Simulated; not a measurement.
## Electronic structure of AlFH5N in real space

| atom | x (Å) | y (Å) | z (Å) |
| --- | --- | --- | --- |
| Al | 0.0247 | -0.0864 | 0.1295 |
| F | -0.2274 | 0.6113 | 1.6721 |
| H | 1.5083 | 0.0883 | -0.4657 |
| H | -1.2776 | -0.1458 | -0.8123 |
| N | 0.0860 | -2.0163 | 0.9062 |
| H | -0.6434 | -2.6489 | 0.5490 |
| H | 0.9951 | -2.4900 | 0.8107 |
| H | -0.0884 | -1.8648 | 1.9124 |

Theory: RKS PBE-D4/def2-SVP.

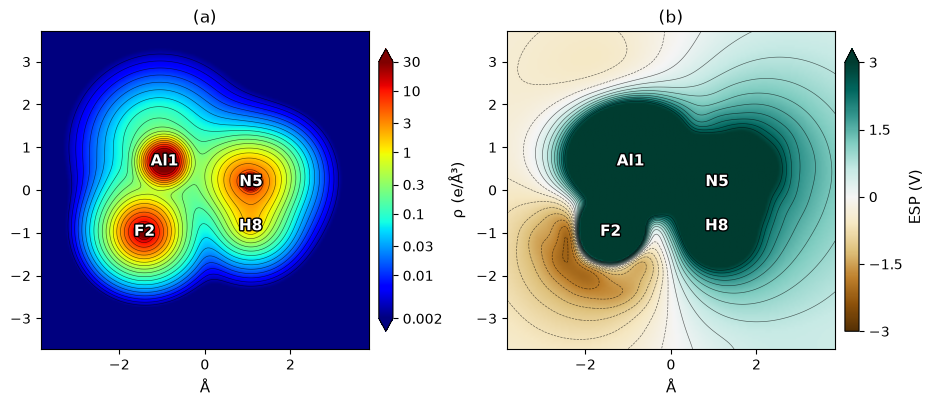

Figure 1. (a) total electron density; (b) molecular electrostatic potential on the plane of atoms Al1, N5 and H8.

**Interpret the plot.**

The plane passes through Al, F, N and H nuclei. Al–F (1.71 Å): the density is about 0.71 e/Å³ at the midpoint. Al–N (2.08 Å): ρ at the midpoint is about 0.45 e/Å³. N–H (1.03 Å): ρ is about 2.8 e/Å³ halfway. In this plane, outside the dense part of the molecule, the potential is most negative (−2.2 V) near F2.

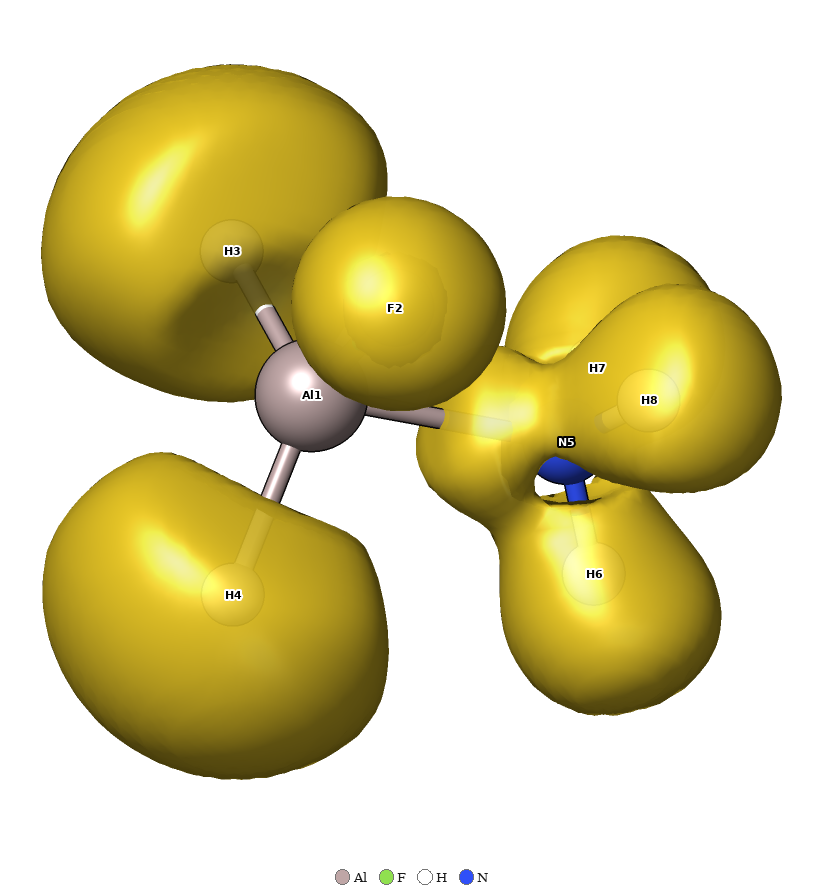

Figure 2. Isosurface of the electron localisation function at 0.75 (yellow), seen at a tilt. Only the valence region is drawn (cores and ρ < 0.01 e/Å³ removed).

**What do the ELF domains correspond to?**

The surface consists of two regions around hydrogen nuclei, one region wrapped around F (its valence shell) and one joined region spread over several atoms (H, N), in which their bonds and any lone pairs are merged. Profiles from the grid: Al–F (1.71 Å): the ELF peaks at about 0.85 in the valence shell of F, 0.5 Å from its nucleus, and is about 0.25 at the midpoint. Al–N (2.08 Å): the ELF peaks at about 0.95 in the valence shell of N, 0.7 Å from its nucleus, and is about 0.75 at the midpoint.

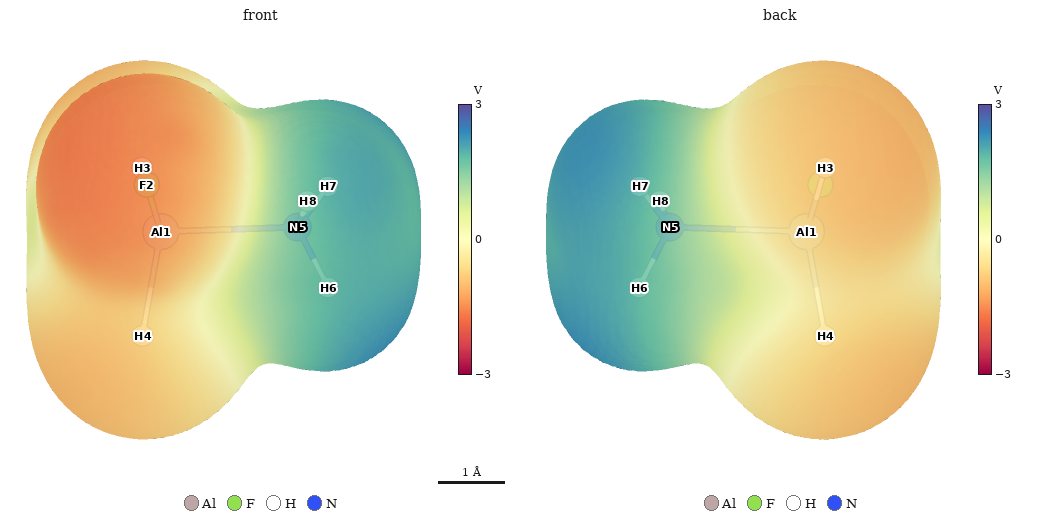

Figure 3. The electrostatic potential painted on the density surface at 0.001 e/bohr³, seen from the front and from behind; red is negative and blue positive.

**Describe the electrostatic potential map.**

The most negative region (about −1.7 V) lies over F2, the most positive (about +2.3 V) over H6 and H7.

Run time: the PBE-D4/def2-SVP relaxation behind this (8 atoms in its input) took 20 s of wall time on one thread of Arm Neoverse V1, with a peak memory of 0.11 GiB. The command was `dft run input.yaml --threads 1 --pin off --max-ram 2048MiB --backend cpu --events-out ev --progress --plain --runs-dir out`. The host was shared with other jobs. The program was a development build.
